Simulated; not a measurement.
**Cl on several prototypes: ranking of structure types by relaxed energy from a Python script**

Aim: a ranking of structure types by relaxed energy, for Cl on several prototypes, run from a script.

Computed with the Python package of the program. Level of theory: DFT PBE+D3(BJ), plane waves, PAW.

### 1 The system

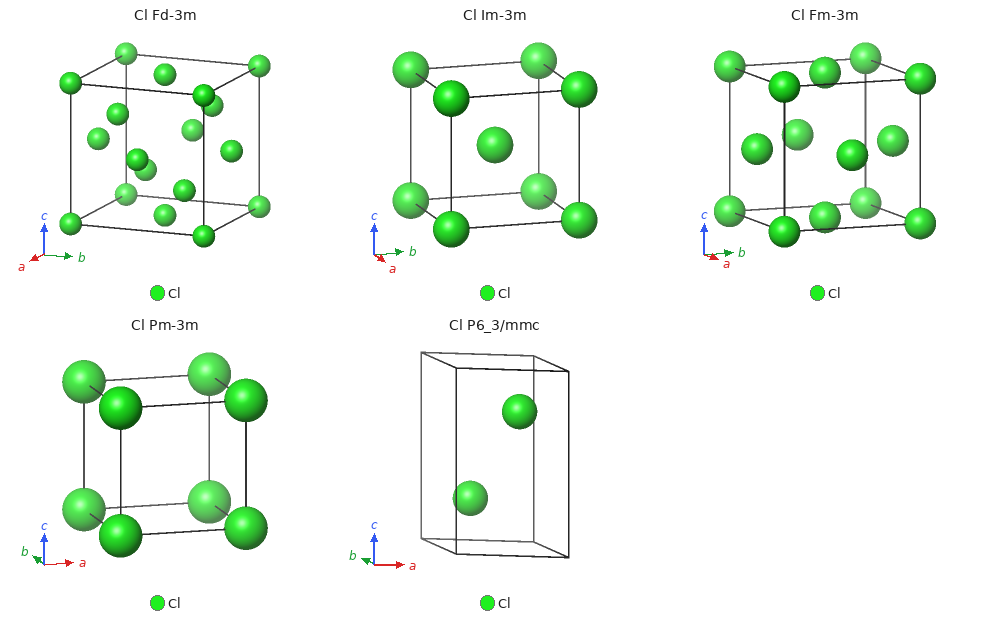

The starting structures, one conventional cell each, each at its own scale.

No structure file is read: the coordinates are typed or built in the script.

### 2 The code

run_prototypes.py reads:

```python
"""Structural preference of Cl among simple prototypes."""

import warnings

import dft
import numpy as np
import spglib


def diamond(first, a):
    return dft.Crystal.diamond(first, a=a)


def bcc(first, a):
    return (
        dft.Lattice.bcc(a)
        .space_group(229)
        .atom(first, (0, 0, 0))
        .primitive()
    )


def fcc(A, a):
    return (
        dft.Lattice.fcc(a)
        .space_group(225)
        .atom(A, (0, 0, 0))
        .primitive()
    )


def sc(first, a):
    return (
        dft.Lattice.cubic(a)
        .space_group(221)
        .atom(first, (0, 0, 0))
    )


def hcp(A, a):
    return (
        dft.Lattice.from_parameters(a, a, 1.633 * a, alpha=90, beta=90, gamma=120)
        .space_group(194)
        .atom(A, (1 / 3, 2 / 3, 0.25))
    )


def ground_state(name, crystal):
    calc = (
        crystal.calculation()
        .accuracy("medium")
        .functional("pbe", dispersion="d3bj")
        .basis(420)  # a bare number is in eV
        .scf(extra_bands=8, lower_state_search="off")
        .kpoints(spacing=0.26)
        .occupations("cold", width=0.02)
        .stress()  # GPa
        .band_table()  # levels at the mesh points
    )
    calc = calc.relax(force_tolerance=0.01, max_steps=60, cell=True)
    return calc.run(threads=1, pin="off")


def space_group(outcome):
    sites = outcome.report["lattice"]["sites"]
    kinds = sorted({site["symbol"] for site in sites})
    cell = (outcome.lattice.cell_ang, [site["position_frac"] for site in sites], [kinds.index(site["symbol"]) for site in sites])
    return spglib.get_spacegroup(cell, symprec=0.01)


def pressure_gpa(outcome):
    return float(np.trace(outcome.report["stress_gpa"]) / 3)

# starting lattice constants are rough guesses; the relaxation finds the rest
warnings.simplefilter("ignore", dft.DeckWarning)

phases = {}
phases["diamond"] = diamond("Cl", 6.15)
phases["bcc"] = bcc("Cl", 3.55)
phases["fcc"] = fcc("Cl", 4.47)
phases["sc"] = sc("Cl", 2.91)
phases["hcp"] = hcp("Cl", 3.16)

done = {}
for name, crystal in phases.items():
    try:
        done[name] = ground_state(name, crystal)
    except dft.NonConvergedError as error:
        print(name, "did not converge:", str(error)[:120])

energy = {name: o.report["energy_sigma0_ev"] / len(o.lattice.sites) for name, o in done.items()}
lowest = min(energy.values())
rows = [(name, len(o.lattice.sites), 1000 * (energy[name] - lowest), space_group(o), pressure_gpa(o)) for name, o in done.items()]
rows.sort(key=lambda row: row[2])
print("| phase | atoms | dE (meV/atom) | space group | P (GPa) |")
print("| --- | --- | --- | --- | --- |")
for row in rows:
    print(f"| {row[0]} | {row[1]:d} | {row[2]:.1f} | {row[3]} | {row[4]:.2f} |")
print("lowest in energy:", rows[0][0])
```

### 3 What the engine is handed

The package turns the script's settings into the engine's input (first run):

```yaml
crystal:
  lattice:
    - [0.0, 3.075, 3.075]
    - [3.075, 0.0, 3.075]
    - [3.075, 3.075, 0.0]
  atoms:
    - { symbol: Cl, position: [0.0, 0.0, 0.0] }
    - { symbol: Cl, position: [0.25, 0.25, 0.25] }
accuracy: medium
basis:
  ecutwfc: 420.0
kpoints:
  mp_grid:
    kspacing: 0.26
hamiltonian:
  xc: pbe
  dispersion: d3bj
scf:
  n_extra_bands: 8
  lower_state_search: "off"
  occupations:
    method: cold
    width: 0.02
relax:
  f_tol: 0.01
  max_steps: 60
  cell: {}
output:
  stress: true
  eigenvalues: true
```

### 4 Launch

The run is started by

```console
python run_prototypes.py
```

Log:

```text
| phase | atoms | dE (meV/atom) | space group | P (GPa) |
| --- | --- | --- | --- | --- |
| sc | 1 | 0.0 | Pm-3m (221) | 0.01 |
| hcp | 2 | 55.8 | P6_3/mmc (194) | -0.01 |
| bcc | 1 | 183.6 | Im-3m (229) | -0.03 |
| fcc | 1 | 212.5 | Fm-3m (225) | -0.05 |
| diamond | 2 | 245.3 | Fd-3m (227) | 0.01 |
lowest in energy: sc
```

It took 34 s on 1 thread of Arm Neoverse V1, shared host; peak memory 0.38 GiB.

### 5 The engine's runs

From the records of these 5 runs:

| run | system | space group at the end | energy from run 4 (meV/atom) | final volume (Å³/atom) | pressure (GPa) | SCF cycles in all | CPU time (s) |
| --- | --- | --- | --- | --- | --- | --- | --- |
| 1 | Cl (2 atoms) | Fd-3m | 245.33 | 32.27 | 0.01 | 21 | 4.8 |
| 2 | Cl (1 atom) | Im-3m | 183.60 | 20.42 | -0.03 | 18 | 4 |
| 3 | Cl (1 atom) | Fm-3m | 212.53 | 20.13 | -0.05 | 20 | 4 |
| 4 | Cl (1 atom) | Pm-3m | 0.00 | 22.46 | 0.01 | 19 | 3.1 |
| 5 | Cl (2 atoms) | P6_3/mmc | 55.79 | 21.62 | -0.01 | 58 | 17 |

Energies are extrapolated to zero smearing width, as in the script. 

### 6 Path of the relaxation of run 1

Step by step:

```csv
step,E - E(step 1) (eV/cell),largest force component (eV/Å),pressure (GPa),volume (Å³)
1,0.0000,0.0000,2.76,58.15
2,-0.0460,0.0000,0.68,62.62
3,-0.0499,0.0000,0.11,64.22
4,-0.0500,0.0000,0.01,64.54
5,-0.0502,0.0000,0.01,64.54
```

Step 1 is the start. Step 5 repeats the geometry before it on a plane-wave basis chosen anew for that cell, so its energy need not be comparable with the rows above.

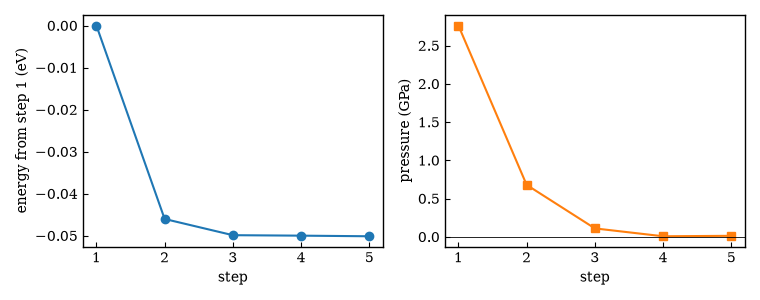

Energy and pressure along the relaxation.

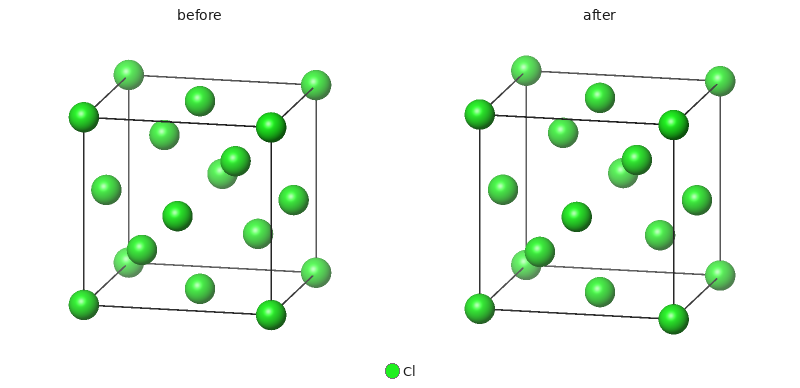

The structure before (left) and after (right) the relaxation, drawn at the same scale.

Lengths and angles in the start's conventional setting:

|  | before | after | change |
| --- | --- | --- | --- |
| a (Å) | 6.150 | 6.367 | +3.5 % |
| b (Å) | 6.150 | 6.367 | +3.5 % |
| c (Å) | 6.150 | 6.367 | +3.5 % |
| volume (Å³/atom) | 29.08 | 32.27 | +11.0 % |
| shortest distance (Å) | 2.663 | 2.757 | +3.5 % |
| space group (0.01 Å) | Fd-3m | Fd-3m | same |

The run keeps the 48 symmetry operations of the start, so it could not have lowered the symmetry.

### 7 How the relaxation of run 5 went

The steps of the relaxation:

```csv
step,E - E(step 1) (eV/cell),largest force component (eV/Å),pressure (GPa),volume (Å³)
1,0.0000,0.0000,-2.39,44.62
2,-0.0257,0.0000,-1.02,42.28
3,-0.0307,0.0000,0.27,40.65
4,-0.0437,0.0000,0.71,40.08
5,-0.1102,0.0000,2.05,38.73
6,-0.2393,0.0000,2.01,38.96
7,-0.3086,0.0000,3.84,38.16
8,-0.3847,0.0000,0.15,41.77
9,-0.4193,0.0000,-0.25,43.42
10,-0.4196,0.0000,-0.07,43.21
11,-0.4196,0.0000,-0.01,43.13
12,-0.4210,0.0000,0.05,43.13
13,-0.4211,0.0000,-0.01,43.24
14,-0.4211,0.0000,-0.01,43.24
```

Step 1 is the start. Steps 12, 14 each repeat the geometry before them on a plane-wave basis chosen anew, so the energy can jump there without any move.

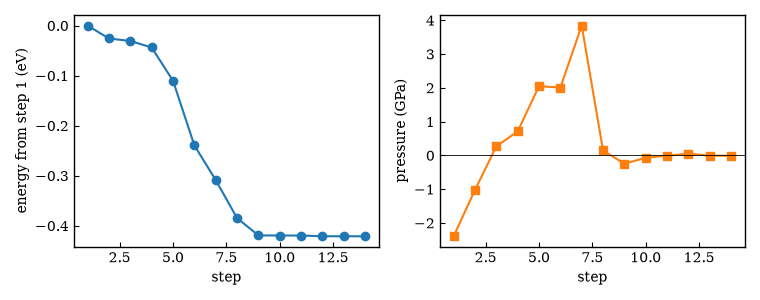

Energy and pressure along the relaxation.

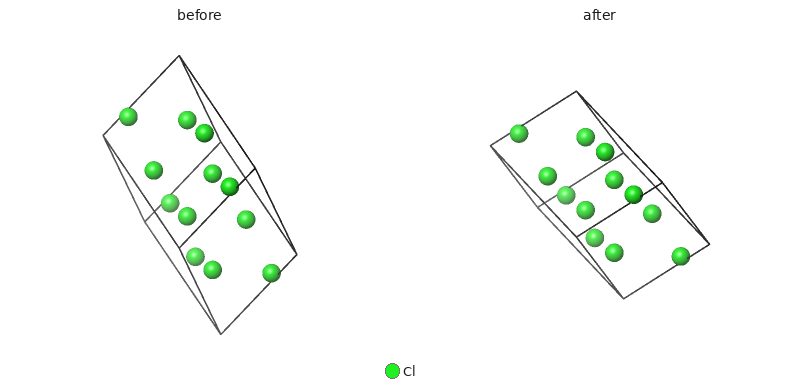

The structure before (left) and after (right) the relaxation, drawn at the same scale.

|  | before | after | change |
| --- | --- | --- | --- |
| a (Å) | 3.160 | 3.573 | +13.1 % |
| b (Å) | 3.160 | 3.573 | +13.1 % |
| c (Å) | 5.160 | 3.910 | -24.2 % |
| volume (Å³/atom) | 22.31 | 21.62 | -3.1 % |
| shortest distance (Å) | 3.160 | 2.842 | -10.1 % |
| space group (0.01 Å) | P6_3/mmc | P6_3/mmc | same |

Forces and stress were held to the start's 24 operations: a distortion of lower symmetry was not tested.

### 8 Outcome

```
        quantity          value
   runs compared              5
          lowest  run 4 (Pm-3m)
next above it by  55.8 meV/atom
```

What this shows: By space group at the end of each run: Pm-3m (+0 meV an atom, 22.5 Å³), P6_3/mmc (+56 meV an atom, 21.6 Å³), Im-3m (+184 meV an atom, 20.4 Å³), Fm-3m (+213 meV an atom, 20.1 Å³) and Fd-3m (+245 meV an atom, 32.3 Å³). In run 1, the volume grew by 11.0 % over 3 moves, and the space group stayed Fd-3m. In run 5, over 11 moves the cell shrank by 3.1 % in volume, and the space group stayed P6_3/mmc. Reading the output:
- For the metals among these cells the mesh is coarse, so their volumes and pressures are rough.
- No spin polarisation was allowed.
- The cells are built on prototypes, so they need not be phases found in nature. Rows bear the name of their start, and a relaxation keeps or raises the symmetry. Differences under about 40 meV an atom lie within the error of mesh and functional.
